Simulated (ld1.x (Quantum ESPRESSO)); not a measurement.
# Pseudopotential generation for holmium: PAW, PBE

Task: generate the file, and judge it by its errors in other configurations, its logarithmic derivatives, its ghosts and its cutoff.

Method: ld1.x (Quantum ESPRESSO) 7.5, PBE, scalar-relativistic.

**1. The atom and the settings**

The settings as typed:

- element: holmium (Ho, Z = 67)
- type: PAW
- frozen core: [Kr] 4d10
- valence charge: 21
- reference configuration: 4f11 5s2 5p6 5d0 6s2 6p0
- partial waves: 5s (bound): rcut 1.65, rcutus 1.75 bohr; 6s (bound): rcut 1.65, rcutus 1.75 bohr; 5p (bound): rcut 2.00, rcutus 2.40 bohr; 6p (bound, empty): rcut 2.00, rcutus 2.40 bohr; 5d (bound, empty): rcut 2.25, rcutus 2.75 bohr; 5d channel at 3.4 Ry: rcut 2.25, rcutus 2.75 bohr; 4f (bound): rcut 0.60, rcutus 0.65 bohr; 4f channel at 2.3 Ry: rcut 0.60, rcutus 0.65 bohr
- local potential: all-electron potential smoothed inside 2.55 bohr (lloc = -2)
- core correction: Bessel-smoothed model core inside 0.35 bohr
- augmentation charge: PSQ, inside the norm-conserving radii

An earlier all-electron run gives the scale for the radii.

All-electron outer shells of the reference configuration (PBE, scalar-relativistic, ld1.x):

```json
{"shell": "4p", "level (eV)": "-302.99", "outermost node (bohr)": "0.27", "outermost maximum (bohr)": "0.51"}
{"shell": "4d", "level (eV)": "-159.15", "outermost node (bohr)": "0.25", "outermost maximum (bohr)": "0.53"}
{"shell": "5s", "level (eV)": "-50.38", "outermost node (bohr)": "0.61", "outermost maximum (bohr)": "1.14"}
{"shell": "5p", "level (eV)": "-25.87", "outermost node (bohr)": "0.66", "outermost maximum (bohr)": "1.29"}
{"shell": "6s", "level (eV)": "-3.79", "outermost node (bohr)": "1.55", "outermost maximum (bohr)": "3.43"}
{"shell": "4f", "level (eV)": "-3.14", "outermost node (bohr)": "–", "outermost maximum (bohr)": "0.53"}
{"shell": "6p", "level (eV)": "-1.15", "outermost node (bohr)": "1.90", "outermost maximum (bohr)": "4.75"}
{"shell": "5d", "level (eV)": "-1.04", "outermost node (bohr)": "0.75", "outermost maximum (bohr)": "2.11"}
```

**2. The generation run**

Input file Ho.in:

```
 &input
   title='Ho', zed=67., rel=1, dft='PBE', iswitch=3,
   config='[Xe] 4f11 5d0 6s2 6p0',
   nld=4, rlderiv=3.00, eminld=-6.0, emaxld=5.0, deld=0.02
 /
 &inputp
   pseudotype=3, lpaw=.true., tm=.true., lloc=-2, rcloc=2.55,
   nlcc=.true., new_core_ps=.true., rcore=0.35,
   which_augfun='PSQ', rmatch_augfun_nc=.true.,
   file_pseudopw='Ho.UPF', file_wfcaegen='ae.wfc', file_wfcncgen='nc.wfc', file_beta='beta', file_chi='chi', file_wfcusgen='us.wfc'
 /
8
5S  1  0   2.00   0.00  1.65  1.75  0.0
6S  2  0   2.00   0.00  1.65  1.75  0.0
5P  2  1   6.00   0.00  2.00  2.40  0.0
6P  3  1   0.00   0.00  2.00  2.40  0.0
5D  3  2   0.00   0.00  2.25  2.75  0.0
5D  3  2   0.00   3.40  2.25  2.75  0.0
4F  4  3  11.00   0.00  0.60  0.65  0.0
4F  4  3   0.00   2.30  0.60  0.65  0.0
 &test
   configts(1)='4f11 5s2 5p6 5d0 6s2 6p0'
 /
```

On the command line:

```sh
$ ld1.x < Ho.in > Ho.out
```

What the program wrote to Ho.out (without the banner and most projector matrices):

```text
     Program LD1 v.7.5
     --------------------------- All-electron run ----------------------------

     Ho
     scalar relativistic calculation

     atomic number is 67.00
     dft =PBE   lsd =0 sic =0 latt =0  beta=0.20 tr2=1.0E-14
     Exchange-correlation= PBE
                           (   1   4   3   4   0   0   0)
     mesh =1265 r(mesh) =  99.01857 a.u. xmin = -7.00 dx = 0.01250
     1 Ry =  13.60569312 eV, c = 137.03599908

     n l     nl                  e(Ry)          e(Ha)          e(eV)
     1 0     1S 1( 2.00)     -4079.2450     -2039.6225    -55500.9551
     2 0     2S 1( 2.00)      -682.3114      -341.1557     -9283.3201
     2 1     2P 1( 6.00)      -604.4129      -302.2064     -8223.4560
     3 0     3S 1( 2.00)      -152.3901       -76.1951     -2073.3734
     3 1     3P 1( 6.00)      -128.5900       -64.2950     -1749.5567
     4 0     4S 1( 2.00)       -30.0998       -15.0499      -409.5280
     4 1     4P 1( 6.00)       -22.2694       -11.1347      -302.9907
     3 2     3D 1(10.00)       -98.4148       -49.2074     -1339.0017
     5 0     5S 1( 2.00)        -3.7025        -1.8513       -50.3753
     5 1     5P 1( 6.00)        -1.9011        -0.9505       -25.8656
     4 2     4D 1(10.00)       -11.6975        -5.8488      -159.1532
     4 3     4F 1(11.00)        -0.2309        -0.1155        -3.1421
     5 2     5D 1( 0.00)        -0.0766        -0.0383        -1.0416
     6 0     6S 1( 2.00)        -0.2784        -0.1392        -3.7880
     6 1     6P 1( 0.00)        -0.0843        -0.0421        -1.1463

     final scf error:  9.4E-15 reached in  24 iterations

     Etot =  -25232.704068 Ry,  -12616.352034 Ha, -343308.428208 eV

     Ekin =   27292.082600 Ry,   13646.041300 Ha,  371327.700542 eV
     Encl =  -61840.447780 Ry,  -30920.223890 Ha, -841382.155078 eV
     Eh   =    9856.161961 Ry,    4928.080980 Ha,  134099.915006 eV
     Exc  =    -540.500848 Ry,    -270.250424 Ha,   -7353.888677 eV

     normalization and overlap integrals

     s(1S/1S) =  1.000000  <r> =   0.0207  <r2> =    0.0006  r(max) =   0.0132
     s(2S/2S) =  1.000000  <r> =   0.0881  <r2> =    0.0092  r(max) =   0.0749
     s(2P/2P) =  1.000000  <r> =   0.0781  <r2> =    0.0074  r(max) =   0.0605
     s(3S/3S) =  1.000000  <r> =   0.2298  <r2> =    0.0604  r(max) =   0.2113
     s(3P/3P) =  1.000000  <r> =   0.2289  <r2> =    0.0607  r(max) =   0.2086
     s(4S/4S) =  1.000000  <r> =   0.5188  <r2> =    0.3038  r(max) =   0.4821
     s(4P/4P) =  1.000000  <r> =   0.5501  <r2> =    0.3443  r(max) =   0.5068
     s(3D/3D) =  1.000000  <r> =   0.2079  <r2> =    0.0507  r(max) =   0.1687
     s(5S/5S) =  1.000000  <r> =   1.2768  <r2> =    1.8375  r(max) =   1.1420
     s(5P/5P) =  1.000000  <r> =   1.5214  <r2> =    2.6430  r(max) =   1.2941
     s(4D/4D) =  1.000000  <r> =   0.5964  <r2> =    0.4131  r(max) =   0.5261
     s(4F/4F) =  1.000001  <r> =   0.8561  <r2> =    1.0316  r(max) =   0.5261
     s(5D/5D) =  1.000000  <r> =   3.5967  <r2> =   16.9538  r(max) =   2.1071
     s(6S/6S) =  1.000000  <r> =   4.0657  <r2> =   18.8738  r(max) =   3.4308
     s(6P/6P) =  1.000000  <r> =   5.9222  <r2> =   40.6555  r(max) =   4.7484

     ------------------------ End of All-electron run ------------------------

     --------------------- Generating PAW atomic setup --------------------

      Generating local potential from pseudized AE potential:
      Matching radius rcloc =   2.5500
      Enforcing V''(0)=0 (lloc=-2)

      Local pseudo, rcloc= 2.574 Estimated cut-off energy=     4.88 Ry

      Computing core charge for nlcc:

       r > 0.35 : true rho core
      Core charge pseudized with two Bessel functions
      Integrated core pseudo-charge :  30.65
      Wfc-us  5S rcutus= 1.769  Estimated cut-off energy=    16.88 Ry
      Wfc-us  6S rcutus= 1.769  Estimated cut-off energy=    31.62 Ry
      Wfc-us  5P rcutus= 2.388  Estimated cut-off energy=    14.90 Ry
      Wfc-us  6P rcutus= 2.388  Estimated cut-off energy=    27.42 Ry
      Wfc-us  5D rcutus= 2.774  Estimated cut-off energy=    14.61 Ry
      Wfc-us  5D rcutus= 2.774  Estimated cut-off energy=    14.33 Ry
      Wfc-us  4F rcutus= 0.651  Estimated cut-off energy=   363.82 Ry
      Wfc-us  4F rcutus= 0.651  Estimated cut-off energy=   371.77 Ry

     Required augmentation: PSQ   radius:    2.750000

     Q pseudized with Bessel functions
     Expected ecutrho=    1611.6969 due to l1=  3   l2=  3

     Estimated PAW energy = -829.597169 Ryd

     The PAW screened D coefficients
    -1.98269    -0.42250     0.00000     0.00000     0.00000     0.00000
     0.00000     0.00000
    -0.42250    -0.14789     0.00000     0.00000     0.00000     0.00000
     0.00000     0.00000
     0.00000     0.00000    -1.88577    -0.40812     0.00000     0.00000
     0.00000     0.00000
     0.00000     0.00000    -0.40812    -0.26586     0.00000     0.00000
     0.00000     0.00000
     0.00000     0.00000     0.00000     0.00000    -0.23720    -0.04686
     0.00000     0.00000
     0.00000     0.00000     0.00000     0.00000    -0.04686     0.42426
     0.00000     0.00000
     0.00000     0.00000     0.00000     0.00000     0.00000     0.00000
   -28.63975   -19.50911
     0.00000     0.00000     0.00000     0.00000     0.00000     0.00000
   -19.50911   -15.06120

     The PAW descreened D coefficients (US)
    -4.21609    -1.13654     0.00000     0.00000     0.00000     0.00000
     0.00000     0.00000
    -1.13654    -0.32666     0.00000     0.00000     0.00000     0.00000
     0.00000     0.00000
     0.00000     0.00000    -1.95167    -0.63212     0.00000     0.00000
     0.00000     0.00000
     0.00000     0.00000    -0.63212    -0.58437     0.00000     0.00000
     0.00000     0.00000
     0.00000     0.00000     0.00000     0.00000     2.64946     0.22144
     0.00000     0.00000
     0.00000     0.00000     0.00000     0.00000     0.22144     1.37536
     0.00000     0.00000
     0.00000     0.00000     0.00000     0.00000     0.00000     0.00000
   -28.59368   -19.44682
     0.00000     0.00000     0.00000     0.00000     0.00000     0.00000
   -19.44682   -14.99975

     ------------------- End of pseudopotential generation -------------------

     [... the all-electron block is printed once more ...]


     Computing logarithmic derivative in   3.00891
     Computing logarithmic derivative in   3.00891
     Computing the partial wave expansion
     R is outside the sphere for l=    0 j= 0.00
     R is outside the sphere for l=    0 j= 0.00
     R is outside the sphere for l=    1 j= 0.00
     R is outside the sphere for l=    1 j= 0.00
     R is outside the sphere for l=    2 j= 0.00
     R is outside the sphere for l=    2 j= 0.00
     R is outside the sphere for l=    3 j= 0.00
     R is outside the sphere for l=    3 j= 0.00

     ---------------------- Testing the pseudopotential ----------------------

     Ho
     scalar relativistic calculation

     atomic number is 67.00   valence charge is 21.00
     dft = SLA  PW   PBX  PBC   lsd =0 sic =0 latt =0  beta=0.20 tr2=1.0E-14
     mesh =1265 r(mesh) =  99.01857 xmin = -7.00 dx = 0.01250

     n l     nl             e AE (Ry)        e PS (Ry)    De AE-PS (Ry)
     4 3     4F   1(11.00)       -0.23094       -0.23112        0.00018
     1 0     5S   1( 2.00)       -3.70252       -3.70266        0.00015
     2 1     5P   1( 6.00)       -1.90109       -1.90122        0.00013
     3 2     5D   1( 0.00)       -0.07655       -0.07662        0.00007
     2 0     6S   1( 2.00)       -0.27842       -0.27847        0.00005
     3 1     6P   1( 0.00)       -0.08425       -0.08429        0.00004

     eps = 9.9E-15  iter =  8

     Etot =  -25232.704068 Ry,  -12616.352034 Ha, -343308.428208 eV
     Etotps =  -829.597177 Ry,    -414.798588 Ha,  -11287.244603 eV

     Ekin =     636.407373 Ry,     318.203687 Ha,    8658.763425 eV
     Encl =   -1251.870713 Ry,    -625.935357 Ha,  -17032.568756 eV
     Ehrt =     326.366737 Ry,     163.183369 Ha,    4440.445671 eV
     Ecxc =    -540.500574 Ry,    -270.250287 Ha,   -7353.884943 eV
     (Ecc =    -151.975051 Ry,     -75.987526 Ha,   -2067.725909 eV)

     ---------------------- End of pseudopotential test ----------------------
```

Wall time 2.9 s (1 thread of Neoverse-V1, shared host). (Generation and the later configuration tests together.)

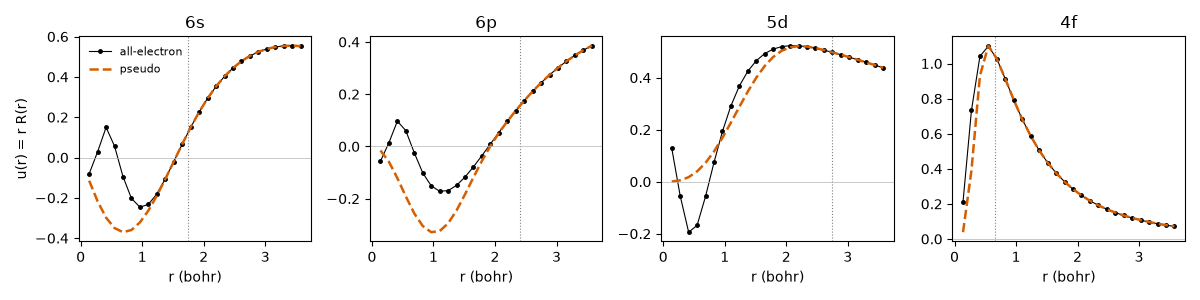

Bound waves of the atom and their pseudo partners (6s, 6p, 5d, 4f), with the matching radii dotted. The curves join 26 sampled radii, too few to resolve the innermost nodes.

(Part 1 of 2 ends here.)
